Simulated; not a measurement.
# C₃H₄F₂: what the fields show

```json
{"atom": "C", "x (Å)": "-3.0223", "y (Å)": "-1.3521", "z (Å)": "-1.4950"}
{"atom": "C", "x (Å)": "-1.5797", "y (Å)": "-1.0059", "z (Å)": "-1.3401"}
{"atom": "C", "x (Å)": "-0.5782", "y (Å)": "-1.7877", "z (Å)": "-1.7218"}
{"atom": "F", "x (Å)": "0.6950", "y (Å)": "-1.4943", "z (Å)": "-1.5911"}
{"atom": "F", "x (Å)": "-0.7138", "y (Å)": "-2.9682", "z (Å)": "-2.2856"}
{"atom": "H", "x (Å)": "-3.1522", "y (Å)": "-2.3365", "z (Å)": "-1.9648"}
{"atom": "H", "x (Å)": "-3.5456", "y (Å)": "-0.6076", "z (Å)": "-2.1165"}
{"atom": "H", "x (Å)": "-3.5339", "y (Å)": "-1.3715", "z (Å)": "-0.5190"}
{"atom": "H", "x (Å)": "-1.2917", "y (Å)": "-0.0547", "z (Å)": "-0.8873"}
```

Geometry: PBE0-D3(BJ)/def2-SVP.

Method: isolated molecule in a Gaussian basis; Kohn-Sham density functional theory, functional PBE0.

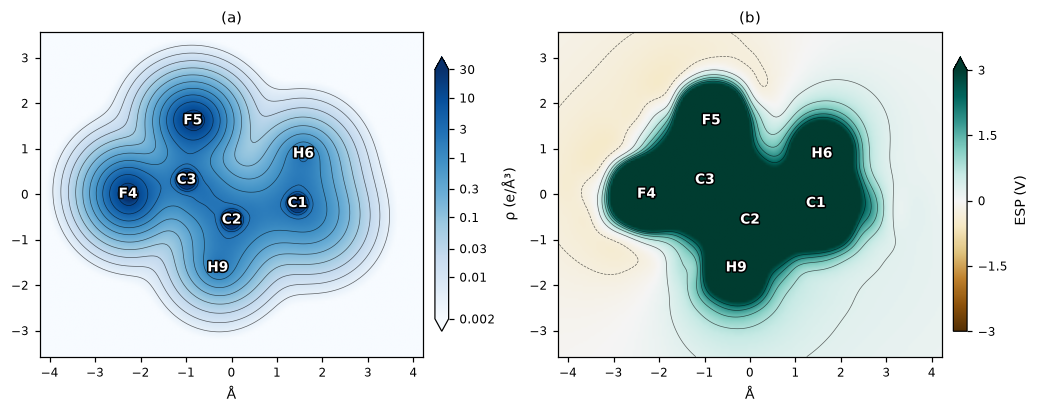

Figure 1. (a) total electron density; (b) molecular electrostatic potential on the plane of atoms C2, C3 and F5.

Question: What does the map show?

Answer: The section cuts through C, F and H sites.
C–F (1.31 Å): ρ at the midpoint is about 2.5 e/Å³.
C–C (1.33 Å): the density is about 2.4 e/Å³ at the midpoint.
C–H (1.09 Å): ρ is about 2 e/Å³ halfway.
C–C (1.49 Å): ρ at the midpoint is about 1.7 e/Å³.
In this plane, outside the dense part of the molecule, the potential is most negative (−0.5 V) near F4.

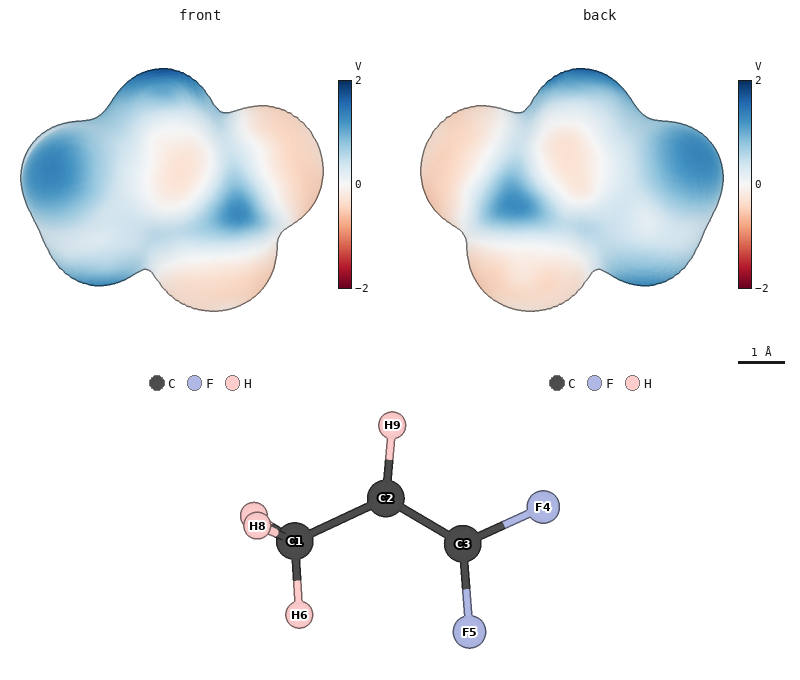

Figure 2. The molecular electrostatic potential painted on the density surface at 0.004 e/bohr³, seen from the front and from behind; red is negative and blue positive. The bare structure is drawn below in the same view.

Question: Describe the electrostatic potential map.

Answer: The most negative region (about −0.5 V, or −12 kcal/mol for a unit charge) lies over F4 and F5, the most positive (about +1.6 V, or +37 kcal/mol for a unit charge) over H9.

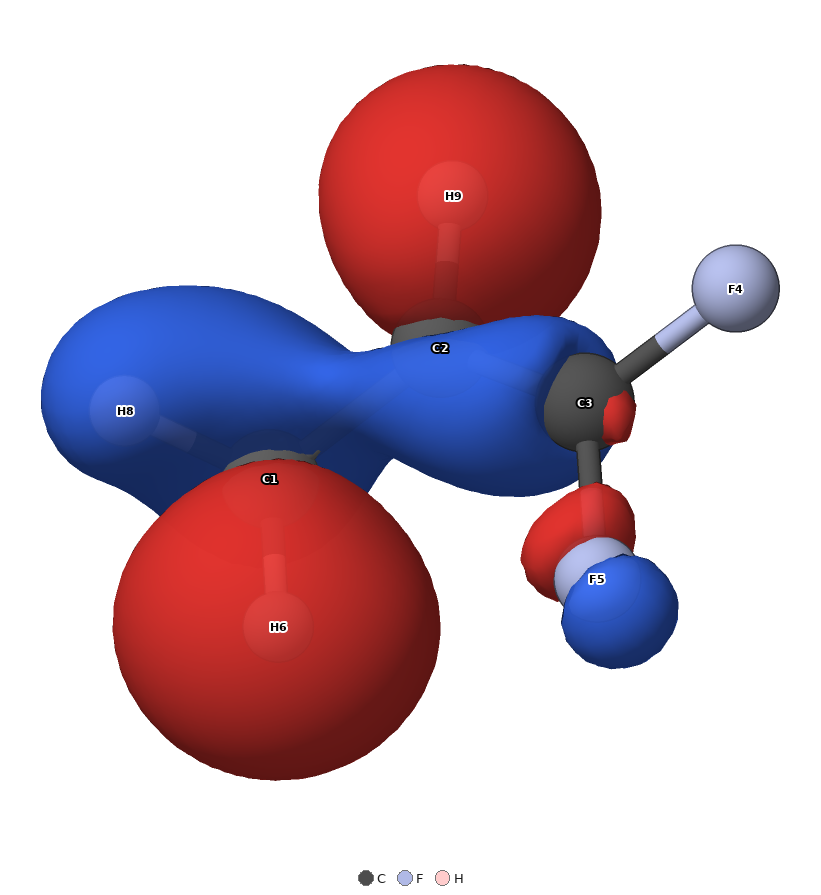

Figure 3. The HOMO−1 at ±0.1 Å⁻³ᐟ² (blue and red are the two phases), seen at a tilt.

Question: Describe this orbital and give its energy.

Answer: By Hirshfeld shares it lies mainly on C1 (about 35 %), H6 (about 20 %), C2 (about 15 %) and H9 (about 10 %). Its energy is −10.70 eV.

Time and hardware: the run behind this (9 atoms in its input) needed 11 s (wall time) on one thread of Arm Neoverse V1. The command was `dft run input.yaml --threads 1 --pin off --max-ram 2610MiB --events-out events.jsonl --progress --plain --runs-dir runs`. The host was shared, and the program was a development build.
